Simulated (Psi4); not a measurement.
# Run report: C₂F₂O₂Si, interaction calculation (part 1 of 2)

System: C₂F₂O₂Si, SMILES O=[Si]=O.FC#CF.
Method: PBE/cc-pVDZ, RKS, dispersion D3M(BJ) (Psi4 1.11).

The geometry comes from this level: GFN2-xTB.

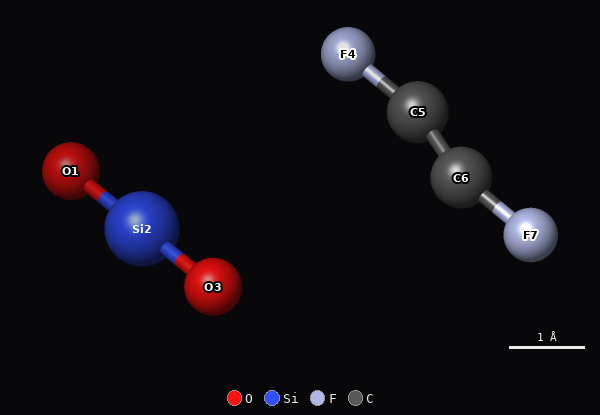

Figure 1. The structure (ball-and-stick view, seen at a tilt; atoms are numbered from 1 in the order of the input). Bond lengths as drawn: C–C 1.20 Å, C–F 1.28 to 1.29 Å and O–Si 1.49 Å.

### The input (job.dat)
```
memory 1600 MB

molecule m {
  0 1
  O     -1.731020     1.830480     2.390420
  Si    -1.731600     0.864480     1.254770
  O     -1.734930    -0.096030     0.113390
  --
  0 1
  F      1.883710     0.054410     0.421300
  C      1.828630    -0.489130    -0.744650
  C      1.503240    -1.180080    -1.667330
  F      1.449960    -1.718160    -2.829470
  symmetry c1
  no_reorient
  no_com
}

set reference rks

result, w = energy("pbe-d3m(bj)/cc-pVDZ", bsse_type='nocp', return_wfn=True)
print_variables()
```

Machine: 1 thread of Intel Xeon @ 2.60GHz (Ice Lake), 24 GiB of memory available, shared host.

Launched with:
```bash
psi4 -i job.dat -o job.out -n 1
```

### The program's output
```
Psi4 1.11 release

  //>>>>>>>>>>>>>>>>>>>>>>>>>>>>>>>>>>>//
  //   ManyBody Setup: N-Body Levels 2 //
  //<<<<<<<<<<<<<<<<<<<<<<<<<<<<<<<<<<<//

    Model chemistry "(auto)" (§A):          3
        Number of 1-body computations:      2 (nocp: 2, cp: 0, vmfc_compute: 0)
        Number of 2-body computations:      1 (nocp: 1, cp: 0, vmfc_compute: 0)

    -----------------------------------------------------------------------
                               Psi4 1.11 release

    h
    h
    h

    -----------------------------------------------------------------------

    Memory:     1.5 GiB
    Threads:    1
                ecpint, einsums, f̶o̶r̶t̶e̶, gauxc, gcp, g̶d̶m̶a̶, geometric, g̶p̶u̶_̶d̶f̶c̶c̶,
                i̶n̶t̶e̶g̶r̶a̶t̶o̶r̶x̶x̶, i̶p̶i̶, libefp, m̶d̶i̶, m̶p̶2̶d̶, m̶r̶c̶c̶, ooo,
                o̶p̶e̶n̶f̶e̶r̶m̶i̶o̶n̶p̶s̶i̶4̶, pcmsolver, p̶s̶i̶4̶f̶o̶c̶k̶c̶i̶, p̶s̶i̶x̶a̶s̶,
                p̶y̶e̶i̶n̶s̶u̶m̶s̶, r̶e̶s̶p̶, s̶i̶m̶i̶n̶t̶, s̶n̶s̶m̶p̶2̶,
                v̶2̶r̶d̶m̶_̶c̶a̶s̶s̶c̶f̶

   => Loading Basis Set <=

    Name: CC-PVDZ
    Role: ORBITAL
    Keyword: BASIS

   => PBE-D3M(BJ): Empirical Dispersion <=

        s6 =       1.000000
        s8 =       0.358940
        a1 =       0.012092
        a2 =       5.938951

         ---------------------------------------------------------
                                   SCF
                              RKS Reference
                        1 Threads,   1525 MiB Core
         ---------------------------------------------------------

  ==> Geometry <==

    Molecular point group: c1
    Full point group: C1

    Geometry (in Bohr), charge = 0, multiplicity = 1:

       Center              X                  Y                   Z               Mass
    ------------   -----------------  -----------------  -----------------  -----------------
         O           -3.271153717690     3.459105878128     4.517239124817    15.994914619570
         SI          -3.272249758843     1.633630440936     2.371171650441    27.976926534650
         O           -3.278542546841    -0.181470399828     0.214276045366    15.994914619570

  Running in c1 symmetry.

  Rotational constants: A =      0.46126  B =      0.04766  C =      0.04320 [cm^-1]
  Rotational constants: A =  13828.15503  B =   1428.78807  C =   1294.98600 [MHz]
  Nuclear repulsion =   90.837336682226578

  Charge       = 0
  Multiplicity = 1
  Electrons    = 30
  Nalpha       = 15
  Nbeta        = 15

  ==> Algorithm <==

  SCF Algorithm Type is DF.
  DIIS enabled.
  MOM disabled.
  Fractional occupation disabled.
  Guess Type is SAD.
  Energy threshold   = 1.00e-06
  Density threshold  = 1.00e-06
  Integral threshold = 1.00e-12

  ==> Primary Basis <==

  Basis Set: CC-PVDZ
    Blend: CC-PVDZ
    Number of shells: 20
    Number of basis functions: 46
    Number of Cartesian functions: 49
    Spherical Harmonics?: true
    Max angular momentum: 2

  ==> DFT Potential <==

   => LibXC <=

    Version 7.1.2

   => Composite Functional: PBE-D3MBJ2B <=

    PBE GGA Exchange-Correlation Functional

    Deriv               =              1
    GGA                 =           TRUE
    Meta                =          FALSE

    Exchange Hybrid     =          FALSE
    MP2 Hybrid          =          FALSE

   => Exchange Functionals <=

    1.0000     XC_GGA_X_PBE

   => Correlation Functionals <=

    1.0000     XC_GGA_C_PBE

   => LibXC Density Thresholds  <==

    XC_GGA_C_PBE:  1.00E-12
    XC_GGA_X_PBE:  1.00E-15

   => Molecular Quadrature <=

    Radial Scheme          =       TREUTLER
    Pruning Scheme         =           NONE
    Nuclear Scheme         =       TREUTLER

    Blocking Scheme        =         OCTREE
    BS radius alpha        =              1
    Pruning alpha          =              1
    Radial Points          =             75
    Spherical Points       =            302
    Total Points           =          64536
    Total Blocks           =            545
    Max Points             =            256
    Max Functions          =             46
    Weights Tolerance      =       1.00E-15

   => Loading Basis Set <=

    Name: (CC-PVDZ AUX)
    Role: JKFIT
    Keyword: DF_BASIS_SCF

  ==> Integral Setup <==

  DFHelper Memory: AOs need 0.005 GiB; user supplied 1.043 GiB.
  SCF_SUBTYPE=INCORE selected. In-core MEM_DF algorithm will be used.
  Using in-core AOs.

  ==> MemDFJK: Density-Fitted J/K Matrices <==

    J tasked:                   Yes
    K tasked:                    No
    wK tasked:                   No
    Memory [MiB]:              1068
    Algorithm:                 Core
    Schwarz Cutoff:           1E-12
    Mask sparsity (%):       0.0000
    Fitting Condition:        1E-10

   => Auxiliary Basis Set <=

  Basis Set: (CC-PVDZ AUX)
    Blend: CC-PVDZ-JKFIT
    Number of shells: 84
    Number of basis functions: 252
    Number of Cartesian functions: 292
    Spherical Harmonics?: true
    Max angular momentum: 3

  Cached 100.0% of DFT collocation blocks in 0.074 [GiB].

  Minimum eigenvalue in the overlap matrix is 1.5843281455E-02.
  Reciprocal condition number of the overlap matrix is 5.3414810358E-03.
    Using symmetric orthogonalization.

  ==> Pre-Iterations <==

  SCF Guess: Superposition of Atomic Densities via on-the-fly atomic UHF (no occupation information).

   -------------------------
    Irrep   Nso     Nmo
   -------------------------
     A         46      46
   -------------------------
    Total      46      46
   -------------------------

  ==> Iterations <==

                           Total Energy        Delta E     RMS |[F,P]|

   @DF-RKS iter SAD:  -439.20469168576449   -4.39205e+02   0.00000e+00
   @DF-RKS iter   1:  -439.15300579889316    5.16859e-02   2.37925e-02 DIIS/ADIIS
   @DF-RKS iter   2:  -436.56145809477670    2.59155e+00   5.32456e-02 DIIS/ADIIS
   @DF-RKS iter   3:  -439.58902637616649   -3.02757e+00   7.92673e-03 DIIS/ADIIS
   @DF-RKS iter   4:  -439.63491968502080   -4.58933e-02   1.14407e-03 DIIS/ADIIS
   @DF-RKS iter   5:  -439.63589247870743   -9.72794e-04   6.55317e-04 DIIS/ADIIS
   @DF-RKS iter   6:  -439.63597867803344   -8.61993e-05   5.75218e-04 DIIS/ADIIS
   @DF-RKS iter   7:  -439.63627612105716   -2.97443e-04   1.90137e-05 DIIS
   @DF-RKS iter   8:  -439.63627645040930   -3.29352e-07   1.25542e-06 DIIS
   @DF-RKS iter   9:  -439.63627645167918   -1.26988e-09   1.95052e-07 DIIS
  Energy and wave function converged.

  ==> Post-Iterations <==

   Electrons on quadrature grid:
      Ntotal   =   30.0000057952 ; deviation = 5.795e-06

    Orbital Energies [Eh]
    ---------------------

    Doubly Occupied:

       1A    -65.497681     2A    -18.786497     3A    -18.786457
       4A     -5.137533     5A     -3.549141     6A     -3.549141
       7A     -3.546338     8A     -0.912868     9A     -0.888591
      10A     -0.412806    11A     -0.347114    12A     -0.338616
      13A     -0.338616    14A     -0.294903    15A     -0.294902

    Virtual:

      16A     -0.138388    17A     -0.044374    18A     -0.044365
      19A      0.143508    20A      0.239183    21A      0.256414
      22A      0.256420    23A      0.289465    24A      0.289466
      25A      0.484096    26A      0.484111    27A      0.648279
      28A      0.677612    29A      0.875537    30A      0.911800
      31A      0.911806    32A      0.992383    33A      0.992386
      34A      1.238656    35A      1.541050    36A      1.750492
      37A      2.479405    38A      2.479423    39A      2.513705
      40A      2.513715    41A      2.514679    42A      2.514694
      43A      2.814800    44A      2.814813    45A      2.996709
      46A      3.118491

    Final Occupation by Irrep:
              A
    DOCC [    15 ]
    NA   [    15 ]
    NB   [    15 ]

  @DF-RKS Final Energy:  -439.63627645167918

   => Energetics <=

    Nuclear Repulsion Energy =             90.8373366822265780
    One-Electron Energy =                -788.6785454494527130
    Two-Electron Energy =                 296.0362030075068560
    DFT Exchange-Correlation Energy =     -37.8282467201299042
    Empirical Dispersion Energy =          -0.0030239718299738
    VV10 Nonlocal Energy =                  0.0000000000000000
    Total Energy =                       -439.6362764516791799

Computation Completed

Properties will be evaluated at   0.000000,   0.000000,   0.000000 [a0]

Properties computed using the SCF density matrix

 Multipole Moments:

 ------------------------------------------------------------------------------------
     Multipole            Electronic (a.u.)      Nuclear  (a.u.)        Total (a.u.)
 ------------------------------------------------------------------------------------

 L = 1.  Multiply by 2.5417464519 to convert [e a0] to [Debye]
 Dipole X            :         98.2113822          -98.2090667            0.0023155
 Dipole Y            :        -49.0965362           49.0919100           -0.0046262
 Dipole Z            :        -71.0437042           71.0485245            0.0048203
 Magnitude           :                                                    0.0070710

 ------------------------------------------------------------------------------------

	total time  =          2 seconds =       0.03 minutes

    Psi4 run time: 0:00:02.10

    -----------------------------------------------------------------------
                               Psi4 1.11 release

    h
    h
    h

    -----------------------------------------------------------------------

    Memory:     1.5 GiB
    Threads:    1
                ecpint, einsums, f̶o̶r̶t̶e̶, gauxc, gcp, g̶d̶m̶a̶, geometric, g̶p̶u̶_̶d̶f̶c̶c̶,
                i̶n̶t̶e̶g̶r̶a̶t̶o̶r̶x̶x̶, i̶p̶i̶, libefp, m̶d̶i̶, m̶p̶2̶d̶, m̶r̶c̶c̶, ooo,
                o̶p̶e̶n̶f̶e̶r̶m̶i̶o̶n̶p̶s̶i̶4̶, pcmsolver, p̶s̶i̶4̶f̶o̶c̶k̶c̶i̶, p̶s̶i̶x̶a̶s̶,
                p̶y̶e̶i̶n̶s̶u̶m̶s̶, r̶e̶s̶p̶, s̶i̶m̶i̶n̶t̶, s̶n̶s̶m̶p̶2̶,
                v̶2̶r̶d̶m̶_̶c̶a̶s̶s̶c̶f̶

  ==> Geometry <==

    Molecular point group: c1
    Full point group: C1

    Geometry (in Bohr), charge = 0, multiplicity = 1:

       Center              X                  Y                   Z               Mass
    ------------   -----------------  -----------------  -----------------  -----------------
         F            3.559695999786     0.102819998486     0.796141616655    18.998403162730
         C            3.455609884796    -0.924321739745    -1.407184559322    12.000000000000
         C            2.840711900833    -2.230028006130    -3.150797060760    12.000000000000
         F            2.740027292869    -3.246851839717    -5.346923380199    18.998403162730

  Running in c1 symmetry.

  Rotational constants: A =      0.20749  B =      0.04622  C =      0.03783 [cm^-1]
  Rotational constants: A =   6220.29920  B =   1385.58126  C =   1134.08891 [MHz]
  Nuclear repulsion =   95.190929644849007

  Charge       = 0
  Multiplicity = 1
  Electrons    = 30
  Nalpha       = 15
  Nbeta        = 15

  ==> Primary Basis <==

  Basis Set: CC-PVDZ
    Blend: CC-PVDZ
    Number of shells: 24
    Number of basis functions: 56
    Number of Cartesian functions: 60
    Spherical Harmonics?: true
    Max angular momentum: 2

   => Molecular Quadrature <=

    Radial Scheme          =       TREUTLER
    Pruning Scheme         =           NONE
    Nuclear Scheme         =       TREUTLER

    Blocking Scheme        =         OCTREE
    BS radius alpha        =              1
    Pruning alpha          =              1
    Radial Points          =             75
    Spherical Points       =            302
    Total Points           =          86050
    Total Blocks           =            692
    Max Points             =            255
    Max Functions          =             56
    Weights Tolerance      =       1.00E-15

  ==> Integral Setup <==

  DFHelper Memory: AOs need 0.007 GiB; user supplied 1.001 GiB.
  SCF_SUBTYPE=INCORE selected. In-core MEM_DF algorithm will be used.
  Using in-core AOs.

  ==> MemDFJK: Density-Fitted J/K Matrices <==

    J tasked:                   Yes
    K tasked:                    No
    wK tasked:                   No
    Memory [MiB]:              1024
    Algorithm:                 Core
    Schwarz Cutoff:           1E-12
    Mask sparsity (%):       6.3776
    Fitting Condition:        1E-10

   => Auxiliary Basis Set <=
```

Run time: the Psi4 run behind this (7 atoms in its input) took 13 s on one thread of Intel Xeon at 2.6 GHz (Ice Lake). The machine was shared with other jobs, which can slow a run.
